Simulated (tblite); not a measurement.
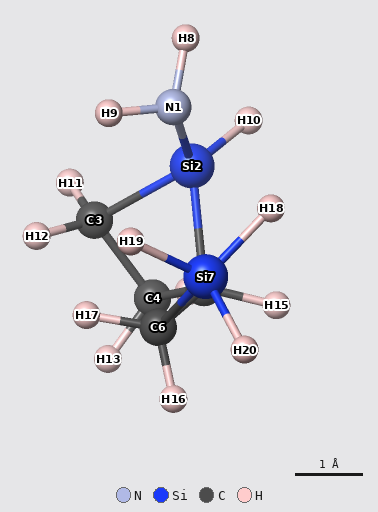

Starting structure of C$_{4}$H$_{13}$NSi$_{2}$. A ball-and-stick model, seen from a free direction.

Theory: GFN2-xTB geometry optimisation, gas phase (tblite).

```xyz
20

N    -0.0362    2.0431    0.8076
Si   -0.9365    0.9887   -0.3056
C    -1.6969   -0.5192    0.4336
C    -1.3212   -1.2885   -0.8094
C    -0.0630   -0.5098   -0.9276
C     0.9981   -1.0107   -0.0218
Si    2.2809    0.3564    0.2118
H    -0.5499    2.9792    0.8638
H     0.0309    1.6592    1.7669
H    -1.8107    1.6817   -1.2443
H    -2.8155   -0.4100    0.5467
H    -1.2952   -0.9170    1.3808
H    -1.1526   -2.3653   -0.4860
H    -2.0420   -1.2211   -1.6404
H     0.2725   -0.3232   -1.9841
H     1.5221   -1.8513   -0.5068
H     0.6454   -1.2798    0.9788
H     1.9127    1.5825   -0.4647
H     2.4584    0.5702    1.6684
H     3.5936   -0.1542   -0.2708
```

Where does the relaxation end?

Answer. The energy falls by 1.420 eV in 201 geometry steps. H18 moves most after the best rigid fit: 2.07 Å. By element the largest moves are H 2.07 Å, N 1.17 Å, Si 0.76 Å, C 0.75 Å. Some distances before and after: Si2–Si7 3.320 → 3.829 Å, Si2–C5 1.843 → 1.925 Å, C4–C5 1.484 → 1.549 Å, Si2–C3 1.843 → 1.907 Å. Bond angles that change, for instance: Si2–N1–H8 108.0° → 118.8°, C3–C4–C5 90.5° → 100.5°, N1–Si2–H10 115.1° → 105.7°. Among other motions, torsion angles change about C6–Si7 by about 65°, Si2–C5 by about 45°, C4–C5 by about 40°.

The structure at the end:

```xyz
20

N    -0.7367    1.6327    1.6541
Si   -1.0632    1.0639    0.0606
C    -2.3165   -0.3739    0.0417
C    -1.2387   -1.3619   -0.4498
C    -0.0656   -0.3873   -0.7181
C     1.2571   -0.8065   -0.0846
Si    2.6758    0.4030   -0.4320
H    -0.0599    2.3676    1.7766
H    -0.6612    0.9656    2.4055
H    -1.2670    2.2608   -0.7523
H    -3.1251   -0.2600   -0.6760
H    -2.7679   -0.6585    0.9894
H    -0.9774   -2.0796    0.3284
H    -1.5426   -1.9228   -1.3337
H     0.0899   -0.2738   -1.7942
H     1.5333   -1.7992   -0.4556
H     1.1197   -0.9142    0.9949
H     2.9357    0.4675   -1.8721
H     2.3216    1.7424    0.0520
H     3.8837   -0.0547    0.2623
```

The end point in the same view:

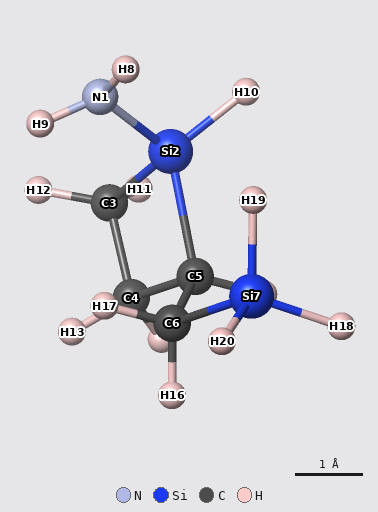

Time and hardware: a run of the GFN2-xTB geometry optimisation behind this (20 atoms in its input) took 3.5 s (wall time) on one thread of Intel Xeon Platinum 8259CL, with a peak memory of 0.18 GiB. The host was shared, so the time is rough.
